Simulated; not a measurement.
**Errors in the atomisation enthalpy at 298 K**

10 molecules holding an element past argon; the atomisation enthalpy at 298 K in kJ/mol, computed less measured. Shapes, held fixed at every level: PBE0-D4/def2-TZVP. Flexible molecules stand in one conformer, not always the lowest. Thermal terms are harmonic and unscaled (PBE0-D4/def2-TZVP); the spin-orbit lowering of the free atoms is taken from their spectra. Programs: an electronic-structure code. Measured values: Active Thermochemical Tables, CRC Handbook of Chemistry and Physics, NIST-JANAF tables.

Levels: A = B2PLYP/def2-TZVPP; B = MP2/def2-TZVPP; C = CCSD(T)/def2-SVP.

```tsv
molecule	from tabulated heats	A	B	C
BI3 (boron triiodide)	819	+17	+100	-40
InBr3 (indium tribromide)	861	-74	-17	-107
CBrF3 (bromofluoroform)	1719	-33	+51	-113
CH2Br2 (dibromomethane)	1373	-28	-3	-107
CHI3 (iodoform)	1004	-10	+61	-109
GeCl4 (SMILES [Cl][Ge]([Cl])([Cl])[Cl])	1353	-29	+60	-129
SiI4 (SMILES I[Si](I)(I)I)	987	-54	+50	-176
C2H3Br (vinyl bromide)	2126	-24	-16	-110
SeF6 (selenium hexafluoride)	1820	-13	+139	-260
C2H2Br2Cl2 (1,2-dibromo-1,2-dichloroethane)	2373	-50	+44	-173
```

**Question.** Which level does best on this set, which worst, and which err to one side?

**Answer.** 
```
            level                   kind  mean error  mean absolute error  worst case
B2PLYP/def2-TZVPP          double hybrid       -29.8                 33.2       InBr3
   MP2/def2-TZVPP    perturbation theory       +46.9                 54.1        SeF6
 CCSD(T)/def2-SVP  coupled cluster or CI      -132.4                132.4        SeF6
```

On this set B2PLYP/def2-TZVPP has the smallest mean absolute error and CCSD(T)/def2-SVP the largest. B2PLYP/def2-TZVPP is too low in 9 of 10; MP2/def2-TZVPP is too high in 7 of 10; CCSD(T)/def2-SVP is too low in 10 of 10. The heats of InBr3, GeCl4, SiI4, SeF6, C2H2Br2Cl2 come from older tables and can be uncertain by 10 kJ/mol or more. The molecules' own spin-orbit binding is left out, so errors for heavy halides read too negative. Heats of the atoms come from ATcT where it has them, that of boron, 570 kJ/mol, from recent work. The levels differ in basis as well as in method. With so many references in doubt the order of the levels isn't settled. The tabulated values of BI3, CHI3 are in doubt (older tables, estimates, or at odds with other calculations) and kept here. Over the 8 molecules whose values aren't doubted the mean absolute errors are A 38.1; B 47.5; C 146.9. Correlated wave functions converge slowly with the basis. For atoms past krypton def2 sets carry core potentials with scalar relativity. Relativity is left out for Br, Ge, Se. Outer-core shells of Br, Ge, I, In, Se are correlated, in sets that cover them unevenly. The set is small.

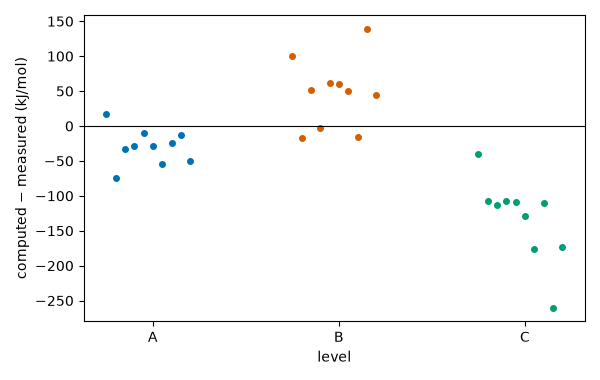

Errors of each level, one point a molecule.

Timing: 40 timed runs behind this (inputs of 4 to 8 atoms) needed 1.1 s to 4.3 min of wall time each (median 12 s), on 2 to 4 threads of various AMD EPYC, Arm Neoverse and Intel Xeon processors, plus one NVIDIA H100 GPU for 9 of the runs. For example: CCSD(T)/def2-SVP single point (10 runs), 1.1 to 9.5 s each on 2 to 4 threads, plus one NVIDIA H100 GPU for 3 of the runs; CCSD(T)/def2-TZVPP single point (10 runs), 3.7 s to 4.3 min each on 2 to 4 threads, plus one NVIDIA H100 GPU for 3 of the runs; PBE0-D4/def2-TZVP vibrational analysis (10 runs), 26 s to 1.7 min each on 2 to 4 threads, plus one NVIDIA H100 GPU for 3 of the runs. Launch command of the longest: `dft run in.yaml --threads 4 --pin off --events-out ev --progress --plain --max-ram 10444MiB`. Each time covers all that its run computed. The hosts and some GPUs were shared, and the program was a development build.
